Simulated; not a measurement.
SiH₄O₂Cl₃F: several calculations on one system

Part 1: Relaxation

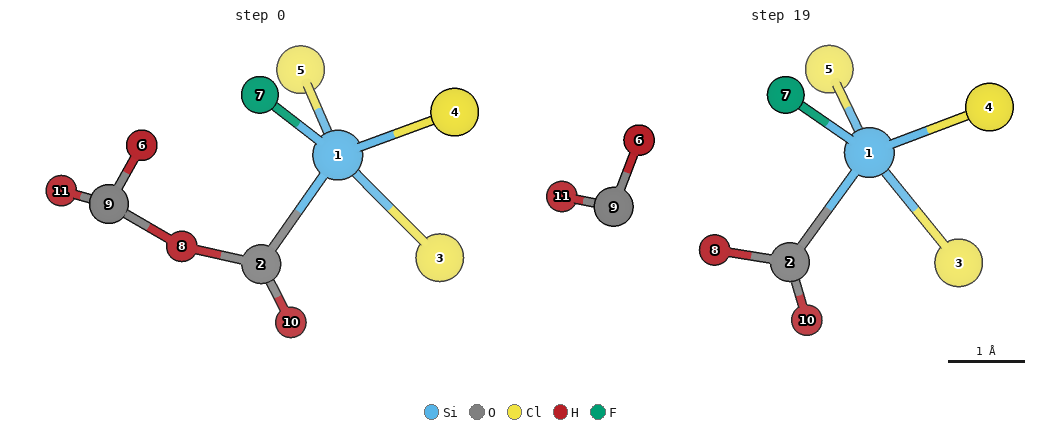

The structure of SiH4O2Cl3F (started from a transition state, displaced along its imaginary mode) before (left) and after (right) a relaxation, at one scale.

The picture is a ball-and-stick view, seen at a tilt.

These are results of RKS PBE0-D4/def2-TZVP, not measurements.

The input:
```yaml
crystal:
  periodic: [false, false, false]
  atoms:
    - {symbol: Si, position_ang: [-0.694414, 0.903232, -0.141561]}
    - {symbol: O, position_ang: [0.305955, -0.339193, -0.902939]}
    - {symbol: Cl, position_ang: [-1.807025, 0.897041, -2.064639]}
    - {symbol: Cl, position_ang: [-0.398669, 2.927830, -0.269954]}
    - {symbol: Cl, position_ang: [-2.330947, 0.113862, 0.927336]}
    - {symbol: H, position_ang: [1.127047, -0.610389, 1.285893]}
    - {symbol: F, position_ang: [0.175334, 0.789120, 1.113280]}
    - {symbol: H, position_ang: [0.926852, -0.918821, -0.171771]}
    - {symbol: O, position_ang: [1.503096, -1.259276, 0.811168]}
    - {symbol: H, position_ang: [0.010462, -0.530096, -1.798421]}
    - {symbol: H, position_ang: [1.182309, -1.973211, 1.211509]}
basis:
  gaussian: {orbitals: def2-TZVP}
hamiltonian: {xc: pbe0, dispersion: d4}
relax: {f_tol: 0.005, max_steps: 200}
```

Command:
```bash
dft run in.yaml --threads 5 --pin off --events-out ev --progress --plain --max-ram 66560MiB --backend cuda --devices 0, --max-vram 37GiB
```

What changed between the two?

Answer. The largest move after the best rigid fit is that of H6, 0.35 Å. Largest moves by element: H 0.35 Å, Cl 0.24 Å, O 0.21 Å, Si 0.16 Å, F 0.14 Å. Near-neighbour distances that change, for instance: H8–O9 1.189 → 1.508 Å, Si1–F7 1.531 → 1.658 Å, O2–H8 1.121 → 1.025 Å, O9–H11 0.879 → 0.961 Å. Among the angles between lasting bonds that change: H8–O2–H10 132.4° → 117.5°, Cl3–Si1–F7 173.6° → 165.3°, O2–Si1–F7 88.8° → 82.6°. The energy falls by 111.1 kJ/mol in 19 geometry steps. The largest force component goes from 5.5 to 0.0032 eV/Å. The run took about 28 s of wall time on a shared GPU.

Part 2: Relaxation

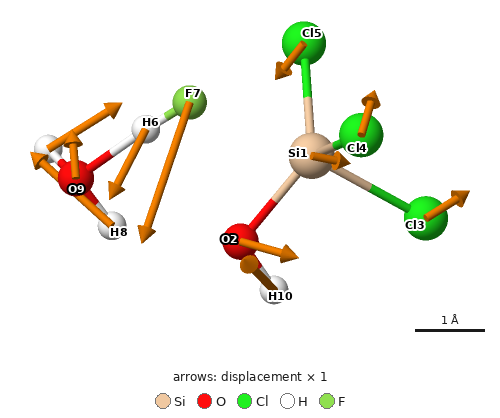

A relaxation of SiH₄O₂Cl₃F (started from a transition state, displaced along its imaginary mode). The starting structure is drawn; orange arrows show the displacements, at their true length. The two geometries are superimposed by the best rigid fit.

The picture is a ball-and-stick view, seen at a tilt.

Computed with an electronic-structure code, RKS PBE0-D4/def2-TZVP.

Input file:
```yaml
crystal:
  periodic: [false, false, false]
  atoms:
    - {symbol: Si, position_ang: [-0.873734, 0.829244, -0.389141]}
    - {symbol: O, position_ang: [0.238574, -0.195180, -1.036567]}
    - {symbol: Cl, position_ang: [-2.062347, 0.989432, -2.095390]}
    - {symbol: Cl, position_ang: [-0.333442, 2.815515, -0.151981]}
    - {symbol: Cl, position_ang: [-2.266757, 0.111337, 0.899775]}
    - {symbol: H, position_ang: [0.902029, -0.067378, 1.171058]}
    - {symbol: F, position_ang: [0.472765, 0.602286, 1.259424]}
    - {symbol: H, position_ang: [1.315949, -1.332079, 0.022704]}
    - {symbol: O, position_ang: [1.542640, -1.264525, 0.925671]}
    - {symbol: H, position_ang: [-0.022561, -0.372883, -1.948500]}
    - {symbol: H, position_ang: [1.086884, -2.115670, 1.342848]}
basis:
  gaussian: {orbitals: def2-TZVP}
hamiltonian: {xc: pbe0, dispersion: d4}
relax: {f_tol: 0.005, max_steps: 200}
```

Run as
```bash
dft run in.yaml --threads 5 --pin off --events-out ev --progress --plain --max-ram 66560MiB --backend cuda --devices 0, --max-vram 37GiB
```

**Describe the change and its energy.**

The energy falls by 48.4 kcal/mol in 82 accepted moves (89 points after the start). The largest force component goes from 13 to 0.0041 eV/Å. The line search rejected the trial steps at points 16, 24, 49, 52, 56, 60, 81 of the run, counted from 0. The atom that moves furthest after the best rigid fit is F7 (2.22 Å). Largest moves by element: F 2.22 Å, H 1.71 Å, O 0.93 Å, Cl 0.85 Å, Si 0.64 Å. Among the contacts that change: Si1–F7 2.141 → 3.634 Å, H6–F7 0.800 → 0.968 Å, H6–O9 1.380 → 1.529 Å, O9–H11 1.052 → 0.968 Å. Among the angles between lasting bonds that change: Si1–O2–H10 107.7° → 120.1°, O2–Si1–Cl3 96.4° → 108.7°, Cl3–Si1–Cl4 99.7° → 110.3°. The run took about 180 s of wall time on a shared GPU.

Part 3: Reaction

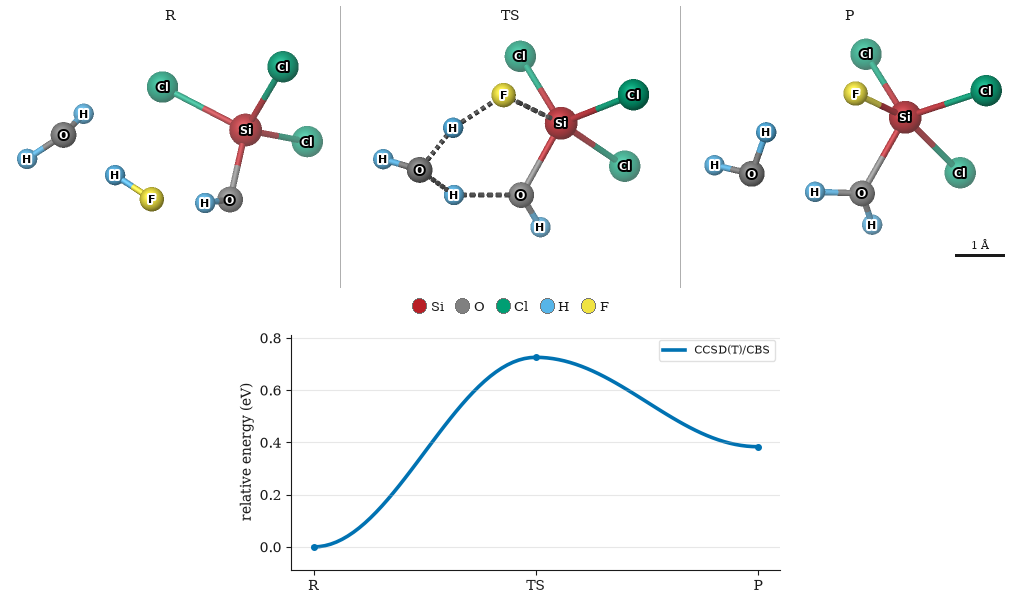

A reaction step of SiH$_{4}$O$_{2}$Cl$_{3}$F, with its energy diagram. Style: ball-and-stick. Shown at a tilt. Dashed sticks mark bonds that form or break.

Stationary points at PBE0-D4/def2-TZVP, single-point energies with CCSD(T)/CBS (def2-TZVPP where no basis is named). The energies are electronic, without zero-point or thermal terms, and both ends are the minima reached downhill from the saddle, with any fragments still in contact. CCSD(T)/CBS stands for a frozen-core estimate: MP2 correlation extrapolated from def2-TZVPP and def2-QZVPP, CCSD(T) minus MP2 from the smaller set.

Q: Describe the step and its energetics.

A: Counted by bonded pieces, R holds HF + H₂O + SiHCl₃O and P holds H₂O + SiH₂Cl₃OF. From R over the saddle to P, bonds form: F–Si (3.63 → 1.83 → 1.66 Å), H–O (4.32 → 1.50 → 1.03 Å), H–O (1.53 → 1.11 → 0.97 Å). Bonds break: F–H (0.97 → 1.24 → 2.04 Å), H–O (0.96 → 1.03 → 1.51 Å). The saddle has one imaginary mode, 249i cm⁻¹. With CCSD(T)/CBS the barrier is 0.73 eV from R and 0.34 eV from P, and P lies 0.38 eV above R.

Hardware for the timed runs behind this: one NVIDIA H100 GPU, with 5 threads of AMD EPYC 7R13. The hosts and some GPUs were shared with other jobs. The program was a development build.
